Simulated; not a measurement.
**BH₄SCl: molecular dynamics (part 1 of 4)**

BH₄SCl, computed with RKS BLYP/def2-SVP.

It belongs to a series of runs on one base structure; here: dynamics from the highest image of the converged band. Figures and captions count atoms from 1; the log counts them from 0 in places.

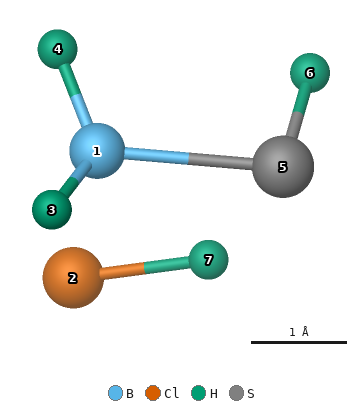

Fig. 1: The structure as given in the input (ball-and-stick view, seen at a tilt; atoms are numbered from 1 in the order of the input).

### Input file
```yaml
crystal:
  periodic: [false, false, false]
  atoms:
    - { symbol: B, position_ang: [0.129957, -0.355519, -0.051022] }
    - { symbol: Cl, position_ang: [-0.196807, 0.173244, 2.03928] }
    - { symbol: H, position_ang: [1.224948, 0.08944, -0.287784] }
    - { symbol: H, position_ang: [-0.866004, -0.00431, -0.63118] }
    - { symbol: S, position_ang: [0.246125, -2.280698, 0.31277] }
    - { symbol: H, position_ang: [-1.086364, -2.569418, 0.244333] }
    - { symbol: H, position_ang: [0.030346, -1.30164, 1.747003] }
basis:
  gaussian: { orbitals: def2-SVP }
hamiltonian:
  xc: blyp
md:
  timestep: 0.5
  n_steps: 200
  ensemble: nve
  temperature: 100.0
  initial_velocities: maxwell_boltzmann
  seed: 9579
```

Run on 2 threads of Arm Neoverse V1, 24 GiB of memory available, shared host.

Launched with:
```bash
dft run input.yaml --threads 2 --pin off --max-ram 3072MiB --backend cpu --events-out ev --progress --plain --runs-dir out
```

### Output
```
Engine: dft, aarch64-unknown-linux-gnu
Functional definition: BLYP
  parameter beta = 0.0042
  parameter a = 0.04918
  parameter b = 0.132
  parameter c = 0.2533
  parameter d = 0.349
  exchange = b88_x(beta = beta)
  correlation = lyp_c(a = a, b = b, c = c, d = d)
786 factors; their error is unknown
mean field evaluation 1: about -24088.0811 eV, gradient 2.5e1 eV
mean field evaluation 2: about -24086.2416 eV, gradient 3.4e1 eV
mean field evaluation 4: about -24090.5521 eV, gradient 1.7e0 eV
mean field evaluation 8: about -24090.5600 eV, gradient 3.5e-2 eV
mean field evaluation 16: about -24090.5225 eV, gradient 4.1e-5 eV
mean field -24090.52250428 eV, -885.3103728896 hartree, gradient 4.1e-5 eV, S^2 0.000000; 0 other end points of the search recorded, 0 dependent functions left out
the calculation of the forces begins
reference -24090.52278346 eV, -885.3103831494 hartree; 21, 21 occupied and 49, 49 virtual orbitals, 786 factors
md step     0: t =     0.00 fs  T =   100.0 K  F+E_penalty+E_count = -24090.52250428 eV  E_kin = 0.064630 eV  conserved = -24090.45787428 eV  (25 SCF iters)
these checks for a lower state are left out or cut short: starts, cluster_reference, orbital_swaps, neighbouring_geometries, increment
786 factors; their error is unknown
mean field -24090.52174742 eV, -885.3103450757 hartree, gradient 8.9e-6 eV, S^2 0.000000; 0 other end points of the search recorded, 0 dependent functions left out
the calculation of the forces begins
reference -24090.52202662 eV, -885.3103553360 hartree; 21, 21 occupied and 49, 49 virtual orbitals, 786 factors
md step     1: t =     0.50 fs  T =    98.8 K  F+E_penalty+E_count = -24090.52174742 eV  E_kin = 0.063882 eV  conserved = -24090.45786538 eV  (29 SCF iters)
[... from here on the SCF iterations and repeated set-up lines of each step are left out, up to the last step ...]
md step     2: t =     1.00 fs  T =    95.1 K  F+E_penalty+E_count = -24090.51932502 eV  E_kin = 0.061489 eV  conserved = -24090.45783571 eV  (29 SCF iters)
md step     3: t =     1.50 fs  T =    89.6 K  F+E_penalty+E_count = -24090.51571022 eV  E_kin = 0.057919 eV  conserved = -24090.45779135 eV  (29 SCF iters)
md step     4: t =     2.00 fs  T =    83.3 K  F+E_penalty+E_count = -24090.51160320 eV  E_kin = 0.053860 eV  conserved = -24090.45774295 eV  (28 SCF iters)
md step     5: t =     2.50 fs  T =    77.5 K  F+E_penalty+E_count = -24090.50776381 eV  E_kin = 0.050061 eV  conserved = -24090.45770304 eV  (28 SCF iters)
md step     6: t =     3.00 fs  T =    72.9 K  F+E_penalty+E_count = -24090.50481730 eV  E_kin = 0.047135 eV  conserved = -24090.45768206 eV  (28 SCF iters)
md step     7: t =     3.50 fs  T =    70.3 K  F+E_penalty+E_count = -24090.50309233 eV  E_kin = 0.045407 eV  conserved = -24090.45768490 eV  (25 SCF iters)
md step     8: t =     4.00 fs  T =    69.4 K  F+E_penalty+E_count = -24090.50254532 eV  E_kin = 0.044836 eV  conserved = -24090.45770923 eV  (26 SCF iters)
md step     9: t =     4.50 fs  T =    69.7 K  F+E_penalty+E_count = -24090.50279567 eV  E_kin = 0.045049 eV  conserved = -24090.45774654 eV  (26 SCF iters)
md step    10: t =     5.00 fs  T =    70.4 K  F+E_penalty+E_count = -24090.50325657 eV  E_kin = 0.045471 eV  conserved = -24090.45778528 eV  (26 SCF iters)
md step    11: t =     5.50 fs  T =    70.4 K  F+E_penalty+E_count = -24090.50331385 eV  E_kin = 0.045499 eV  conserved = -24090.45781467 eV  (26 SCF iters)
md step    12: t =     6.00 fs  T =    69.1 K  F+E_penalty+E_count = -24090.50249536 eV  E_kin = 0.044668 eV  conserved = -24090.45782751 eV  (26 SCF iters)
md step    13: t =     6.50 fs  T =    66.2 K  F+E_penalty+E_count = -24090.50058560 eV  E_kin = 0.042764 eV  conserved = -24090.45782135 eV  (26 SCF iters)
md step    14: t =     7.00 fs  T =    61.7 K  F+E_penalty+E_count = -24090.49766603 eV  E_kin = 0.039867 eV  conserved = -24090.45779865 eV  (26 SCF iters)
md step    15: t =     7.50 fs  T =    56.2 K  F+E_penalty+E_count = -24090.49408331 eV  E_kin = 0.036318 eV  conserved = -24090.45776485 eV  (26 SCF iters)
md step    16: t =     8.00 fs  T =    50.5 K  F+E_penalty+E_count = -24090.49036594 eV  E_kin = 0.032639 eV  conserved = -24090.45772656 eV  (26 SCF iters)
md step    17: t =     8.50 fs  T =    45.5 K  F+E_penalty+E_count = -24090.48711499 eV  E_kin = 0.029424 eV  conserved = -24090.45769116 eV  (26 SCF iters)
md step    18: t =     9.00 fs  T =    42.1 K  F+E_penalty+E_count = -24090.48488876 eV  E_kin = 0.027224 eV  conserved = -24090.45766487 eV  (26 SCF iters)
md step    19: t =     9.50 fs  T =    40.9 K  F+E_penalty+E_count = -24090.48410268 eV  E_kin = 0.026450 eV  conserved = -24090.45765221 eV  (26 SCF iters)
md step    20: t =    10.00 fs  T =    42.2 K  F+E_penalty+E_count = -24090.48495733 eV  E_kin = 0.027302 eV  conserved = -24090.45765524 eV  (26 SCF iters)
md step    21: t =    10.50 fs  T =    46.0 K  F+E_penalty+E_count = -24090.48740493 eV  E_kin = 0.029732 eV  conserved = -24090.45767334 eV  (26 SCF iters)
md step    22: t =    11.00 fs  T =    51.8 K  F+E_penalty+E_count = -24090.49116023 eV  E_kin = 0.033457 eV  conserved = -24090.45770331 eV  (28 SCF iters)
md step    23: t =    11.50 fs  T =    58.8 K  F+E_penalty+E_count = -24090.49575523 eV  E_kin = 0.038017 eV  conserved = -24090.45773870 eV  (28 SCF iters)
md step    24: t =    12.00 fs  T =    66.3 K  F+E_penalty+E_count = -24090.50063589 eV  E_kin = 0.042864 eV  conserved = -24090.45777229 eV  (28 SCF iters)
md step    25: t =    12.50 fs  T =    73.5 K  F+E_penalty+E_count = -24090.50528173 eV  E_kin = 0.047486 eV  conserved = -24090.45779607 eV  (28 SCF iters)
md step    26: t =    13.00 fs  T =    79.7 K  F+E_penalty+E_count = -24090.50933150 eV  E_kin = 0.051528 eV  conserved = -24090.45780349 eV  (28 SCF iters)
md step    27: t =    13.50 fs  T =    84.9 K  F+E_penalty+E_count = -24090.51268437 eV  E_kin = 0.054893 eV  conserved = -24090.45779114 eV  (28 SCF iters)
md step    28: t =    14.00 fs  T =    89.4 K  F+E_penalty+E_count = -24090.51554929 eV  E_kin = 0.057788 eV  conserved = -24090.45776097 eV  (28 SCF iters)
md step    29: t =    14.50 fs  T =    93.9 K  F+E_penalty+E_count = -24090.51841722 eV  E_kin = 0.060698 eV  conserved = -24090.45771947 eV  (27 SCF iters)
md step    30: t =    15.00 fs  T =    99.5 K  F+E_penalty+E_count = -24090.52195582 eV  E_kin = 0.064279 eV  conserved = -24090.45767730 eV  (27 SCF iters)
md step    31: t =    15.50 fs  T =   107.1 K  F+E_penalty+E_count = -24090.52684364 eV  E_kin = 0.069197 eV  conserved = -24090.45764625 eV  (27 SCF iters)
md step    32: t =    16.00 fs  T =   117.5 K  F+E_penalty+E_count = -24090.53358941 eV  E_kin = 0.075954 eV  conserved = -24090.45763567 eV  (27 SCF iters)
md step    33: t =    16.50 fs  T =   131.1 K  F+E_penalty+E_count = -24090.54239060 eV  E_kin = 0.084742 eV  conserved = -24090.45764885 eV  (27 SCF iters)
md step    34: t =    17.00 fs  T =   147.6 K  F+E_penalty+E_count = -24090.55307817 eV  E_kin = 0.095395 eV  conserved = -24090.45768304 eV  (27 SCF iters)
md step    35: t =    17.50 fs  T =   166.2 K  F+E_penalty+E_count = -24090.56516009 eV  E_kin = 0.107430 eV  conserved = -24090.45773047 eV  (27 SCF iters)
md step    36: t =    18.00 fs  T =   185.9 K  F+E_penalty+E_count = -24090.57794531 eV  E_kin = 0.120164 eV  conserved = -24090.45778108 eV  (27 SCF iters)
md step    37: t =    18.50 fs  T =   205.6 K  F+E_penalty+E_count = -24090.59070439 eV  E_kin = 0.132879 eV  conserved = -24090.45782490 eV  (28 SCF iters)
md step    38: t =    19.00 fs  T =   224.3 K  F+E_penalty+E_count = -24090.60282231 eV  E_kin = 0.144967 eV  conserved = -24090.45785501 eV  (26 SCF iters)
md step    39: t =    19.50 fs  T =   241.4 K  F+E_penalty+E_count = -24090.61390950 eV  E_kin = 0.156041 eV  conserved = -24090.45786813 eV  (27 SCF iters)
md step    40: t =    20.00 fs  T =   256.8 K  F+E_penalty+E_count = -24090.62386019 eV  E_kin = 0.165997 eV  conserved = -24090.45786286 eV  (27 SCF iters)
md step    41: t =    20.50 fs  T =   270.8 K  F+E_penalty+E_count = -24090.63286865 eV  E_kin = 0.175028 eV  conserved = -24090.45784020 eV  (27 SCF iters)
md step    42: t =    21.00 fs  T =   284.1 K  F+E_penalty+E_count = -24090.64141087 eV  E_kin = 0.183609 eV  conserved = -24090.45780205 eV  (27 SCF iters)
md step    43: t =    21.50 fs  T =   297.8 K  F+E_penalty+E_count = -24090.65020262 eV  E_kin = 0.192450 eV  conserved = -24090.45775214 eV  (27 SCF iters)
md step    44: t =    22.00 fs  T =   313.2 K  F+E_penalty+E_count = -24090.66012813 eV  E_kin = 0.202431 eV  conserved = -24090.45769686 eV  (27 SCF iters)
md step    45: t =    22.50 fs  T =   331.9 K  F+E_penalty+E_count = -24090.67212901 eV  E_kin = 0.214483 eV  conserved = -24090.45764577 eV  (27 SCF iters)
md step    46: t =    23.00 fs  T =   355.0 K  F+E_penalty+E_count = -24090.68704659 eV  E_kin = 0.229435 eV  conserved = -24090.45761134 eV  (27 SCF iters)
md step    47: t =    23.50 fs  T =   383.4 K  F+E_penalty+E_count = -24090.70542823 eV  E_kin = 0.247822 eV  conserved = -24090.45760667 eV  (27 SCF iters)
md step    48: t =    24.00 fs  T =   417.3 K  F+E_penalty+E_count = -24090.72733709 eV  E_kin = 0.269697 eV  conserved = -24090.45764053 eV  (27 SCF iters)
md step    49: t =    24.50 fs  T =   455.7 K  F+E_penalty+E_count = -24090.75223185 eV  E_kin = 0.294519 eV  conserved = -24090.45771313 eV  (27 SCF iters)
md step    50: t =    25.00 fs  T =   496.9 K  F+E_penalty+E_count = -24090.77897875 eV  E_kin = 0.321165 eV  conserved = -24090.45781389 eV  (26 SCF iters)
md step    51: t =    25.50 fs  T =   538.6 K  F+E_penalty+E_count = -24090.80602639 eV  E_kin = 0.348103 eV  conserved = -24090.45792317 eV  (26 SCF iters)
md step    52: t =    26.00 fs  T =   578.2 K  F+E_penalty+E_count = -24090.83171390 eV  E_kin = 0.373696 eV  conserved = -24090.45801769 eV  (27 SCF iters)
md step    53: t =    26.50 fs  T =   613.6 K  F+E_penalty+E_count = -24090.85463023 eV  E_kin = 0.396553 eV  conserved = -24090.45807750 eV  (27 SCF iters)
md step    54: t =    27.00 fs  T =   643.4 K  F+E_penalty+E_count = -24090.87391874 eV  E_kin = 0.415827 eV  conserved = -24090.45809182 eV  (27 SCF iters)
md step    55: t =    27.50 fs  T =   667.5 K  F+E_penalty+E_count = -24090.88944033 eV  E_kin = 0.431379 eV  conserved = -24090.45806164 eV  (27 SCF iters)
md step    56: t =    28.00 fs  T =   686.6 K  F+E_penalty+E_count = -24090.90175620 eV  E_kin = 0.443758 eV  conserved = -24090.45799797 eV  (27 SCF iters)
md step    57: t =    28.50 fs  T =   702.5 K  F+E_penalty+E_count = -24090.91195215 eV  E_kin = 0.454034 eV  conserved = -24090.45791845 eV  (27 SCF iters)
md step    58: t =    29.00 fs  T =   717.2 K  F+E_penalty+E_count = -24090.92136465 eV  E_kin = 0.463523 eV  conserved = -24090.45784138 eV  (25 SCF iters)
md step    59: t =    29.50 fs  T =   732.6 K  F+E_penalty+E_count = -24090.93129190 eV  E_kin = 0.473510 eV  conserved = -24090.45778204 eV  (24 SCF iters)
md step    60: t =    30.00 fs  T =   750.4 K  F+E_penalty+E_count = -24090.94275642 eV  E_kin = 0.485007 eV  conserved = -24090.45774900 eV  (24 SCF iters)
md step    61: t =    30.50 fs  T =   771.5 K  F+E_penalty+E_count = -24090.95636275 eV  E_kin = 0.498618 eV  conserved = -24090.45774479 eV  (24 SCF iters)
md step    62: t =    31.00 fs  T =   796.0 K  F+E_penalty+E_count = -24090.97225057 eV  E_kin = 0.514483 eV  conserved = -24090.45776737 eV  (24 SCF iters)
md step    63: t =    31.50 fs  T =   823.6 K  F+E_penalty+E_count = -24090.99011998 eV  E_kin = 0.532307 eV  conserved = -24090.45781254 eV  (24 SCF iters)
md step    64: t =    32.00 fs  T =   853.2 K  F+E_penalty+E_count = -24091.00929480 eV  E_kin = 0.551420 eV  conserved = -24090.45787521 eV  (24 SCF iters)
md step    65: t =    32.50 fs  T =   883.3 K  F+E_penalty+E_count = -24091.02880191 eV  E_kin = 0.570852 eV  conserved = -24090.45794978 eV  (24 SCF iters)
md step    66: t =    33.00 fs  T =   912.0 K  F+E_penalty+E_count = -24091.04746089 eV  E_kin = 0.589431 eV  conserved = -24090.45802952 eV  (23 SCF iters)
md step    67: t =    33.50 fs  T =   937.5 K  F+E_penalty+E_count = -24091.06399325 eV  E_kin = 0.605888 eV  conserved = -24090.45810520 eV  (25 SCF iters)
md step    68: t =    34.00 fs  T =   957.8 K  F+E_penalty+E_count = -24091.07716725 eV  E_kin = 0.619002 eV  conserved = -24090.45816495 eV  (25 SCF iters)
md step    69: t =    34.50 fs  T =   971.4 K  F+E_penalty+E_count = -24091.08598305 eV  E_kin = 0.627788 eV  conserved = -24090.45819528 eV  (24 SCF iters)
md step    70: t =    35.00 fs  T =   977.4 K  F+E_penalty+E_count = -24091.08987777 eV  E_kin = 0.631693 eV  conserved = -24090.45818516 eV  (23 SCF iters)
md step    71: t =    35.50 fs  T =   976.0 K  F+E_penalty+E_count = -24091.08889225 eV  E_kin = 0.630761 eV  conserved = -24090.45813112 eV  (24 SCF iters)
md step    72: t =    36.00 fs  T =   968.1 K  F+E_penalty+E_count = -24091.08372369 eV  E_kin = 0.625681 eV  conserved = -24090.45804228 eV  (25 SCF iters)
md step    73: t =    36.50 fs  T =   955.7 K  F+E_penalty+E_count = -24091.07559486 eV  E_kin = 0.617654 eV  conserved = -24090.45794121 eV  (25 SCF iters)
md step    74: t =    37.00 fs  T =   940.8 K  F+E_penalty+E_count = -24091.06592370 eV  E_kin = 0.608065 eV  conserved = -24090.45785863 eV  (25 SCF iters)
md step    75: t =    37.50 fs  T =   925.3 K  F+E_penalty+E_count = -24091.05586979 eV  E_kin = 0.598046 eV  conserved = -24090.45782342 eV  (25 SCF iters)
md step    76: t =    38.00 fs  T =   909.9 K  F+E_penalty+E_count = -24091.04591943 eV  E_kin = 0.588071 eV  conserved = -24090.45784865 eV  (25 SCF iters)
md step    77: t =    38.50 fs  T =   894.0 K  F+E_penalty+E_count = -24091.03570129 eV  E_kin = 0.577777 eV  conserved = -24090.45792412 eV  (24 SCF iters)
md step    78: t =    39.00 fs  T =   875.9 K  F+E_penalty+E_count = -24091.02413679 eV  E_kin = 0.566116 eV  conserved = -24090.45802076 eV  (24 SCF iters)
md step    79: t =    39.50 fs  T =   853.7 K  F+E_penalty+E_count = -24091.00987094 eV  E_kin = 0.551769 eV  conserved = -24090.45810216 eV  (24 SCF iters)
md step    80: t =    40.00 fs  T =   825.7 K  F+E_penalty+E_count = -24090.99180640 eV  E_kin = 0.533667 eV  conserved = -24090.45813933 eV  (25 SCF iters)
md step    81: t =    40.50 fs  T =   791.3 K  F+E_penalty+E_count = -24090.96952893 eV  E_kin = 0.511409 eV  conserved = -24090.45812003 eV  (24 SCF iters)
md step    82: t =    41.00 fs  T =   751.1 K  F+E_penalty+E_count = -24090.94348632 eV  E_kin = 0.485436 eV  conserved = -24090.45805008 eV  (25 SCF iters)
md step    83: t =    41.50 fs  T =   707.0 K  F+E_penalty+E_count = -24090.91489928 eV  E_kin = 0.456952 eV  conserved = -24090.45794740 eV  (25 SCF iters)
md step    84: t =    42.00 fs  T =   661.7 K  F+E_penalty+E_count = -24090.88548251 eV  E_kin = 0.427647 eV  conserved = -24090.45783524 eV  (25 SCF iters)
md step    85: t =    42.50 fs  T =   617.9 K  F+E_penalty+E_count = -24090.85708856 eV  E_kin = 0.399355 eV  conserved = -24090.45773400 eV  (25 SCF iters)
md step    86: t =    43.00 fs  T =   578.3 K  F+E_penalty+E_count = -24090.83138612 eV  E_kin = 0.373728 eV  conserved = -24090.45765790 eV  (25 SCF iters)
md step    87: t =    43.50 fs  T =   544.7 K  F+E_penalty+E_count = -24090.80963476 eV  E_kin = 0.352022 eV  conserved = -24090.45761299 eV  (25 SCF iters)
md step    88: t =    44.00 fs  T =   518.3 K  F+E_penalty+E_count = -24090.79257854 eV  E_kin = 0.334979 eV  conserved = -24090.45759977 eV  (25 SCF iters)
md step    89: t =    44.50 fs  T =   499.5 K  F+E_penalty+E_count = -24090.78043511 eV  E_kin = 0.322820 eV  conserved = -24090.45761487 eV  (25 SCF iters)
md step    90: t =    45.00 fs  T =   487.8 K  F+E_penalty+E_count = -24090.77294770 eV  E_kin = 0.315294 eV  conserved = -24090.45765336 eV  (25 SCF iters)
md step    91: t =    45.50 fs  T =   482.4 K  F+E_penalty+E_count = -24090.76946774 eV  E_kin = 0.311758 eV  conserved = -24090.45771002 eV  (25 SCF iters)
md step    92: t =    46.00 fs  T =   481.6 K  F+E_penalty+E_count = -24090.76905101 eV  E_kin = 0.311274 eV  conserved = -24090.45777740 eV  (25 SCF iters)
md step    93: t =    46.50 fs  T =   483.9 K  F+E_penalty+E_count = -24090.77057738 eV  E_kin = 0.312730 eV  conserved = -24090.45784710 eV  (25 SCF iters)
md step    94: t =    47.00 fs  T =   487.4 K  F+E_penalty+E_count = -24090.77290007 eV  E_kin = 0.314993 eV  conserved = -24090.45790736 eV  (25 SCF iters)
md step    95: t =    47.50 fs  T =   490.6 K  F+E_penalty+E_count = -24090.77504005 eV  E_kin = 0.317096 eV  conserved = -24090.45794399 eV  (24 SCF iters)
md step    96: t =    48.00 fs  T =   492.8 K  F+E_penalty+E_count = -24090.77641090 eV  E_kin = 0.318468 eV  conserved = -24090.45794320 eV  (25 SCF iters)
md step    97: t =    48.50 fs  T =   493.8 K  F+E_penalty+E_count = -24090.77702773 eV  E_kin = 0.319131 eV  conserved = -24090.45789718 eV  (24 SCF iters)
md step    98: t =    49.00 fs  T =   494.8 K  F+E_penalty+E_count = -24090.77761672 eV  E_kin = 0.319806 eV  conserved = -24090.45781059 eV  (25 SCF iters)
md step    99: t =    49.50 fs  T =   498.0 K  F+E_penalty+E_count = -24090.77953000 eV  E_kin = 0.321826 eV  conserved = -24090.45770382 eV  (25 SCF iters)
md step   100: t =    50.00 fs  T =   505.7 K  F+E_penalty+E_count = -24090.78441558 eV  E_kin = 0.326804 eV  conserved = -24090.45761112 eV  (25 SCF iters)
md step   101: t =    50.50 fs  T =   520.1 K  F+E_penalty+E_count = -24090.79368810 eV  E_kin = 0.336119 eV  conserved = -24090.45756939 eV  (25 SCF iters)
md step   102: t =    51.00 fs  T =   542.1 K  F+E_penalty+E_count = -24090.80797231 eV  E_kin = 0.350371 eV  conserved = -24090.45760134 eV  (25 SCF iters)
md step   103: t =    51.50 fs  T =   571.0 K  F+E_penalty+E_count = -24090.82675845 eV  E_kin = 0.369054 eV  conserved = -24090.45770429 eV  (25 SCF iters)
md step   104: t =    52.00 fs  T =   604.4 K  F+E_penalty+E_count = -24090.84844193 eV  E_kin = 0.390592 eV  conserved = -24090.45784995 eV  (25 SCF iters)
md step   105: t =    52.50 fs  T =   638.6 K  F+E_penalty+E_count = -24090.87075041 eV  E_kin = 0.412754 eV  conserved = -24090.45799625 eV  (25 SCF iters)
md step   106: t =    53.00 fs  T =   670.4 K  F+E_penalty+E_count = -24090.89138069 eV  E_kin = 0.433276 eV  conserved = -24090.45810488 eV  (25 SCF iters)
md step   107: t =    53.50 fs  T =   696.9 K  F+E_penalty+E_count = -24090.90858835 eV  E_kin = 0.450434 eV  conserved = -24090.45815451 eV  (25 SCF iters)
```

Timing: the BLYP/def2-SVP dynamics run behind this (7 atoms in its input) needed 3 min of wall time on 2 threads of Arm Neoverse V1. The machine was shared with other jobs. The program was a development build.
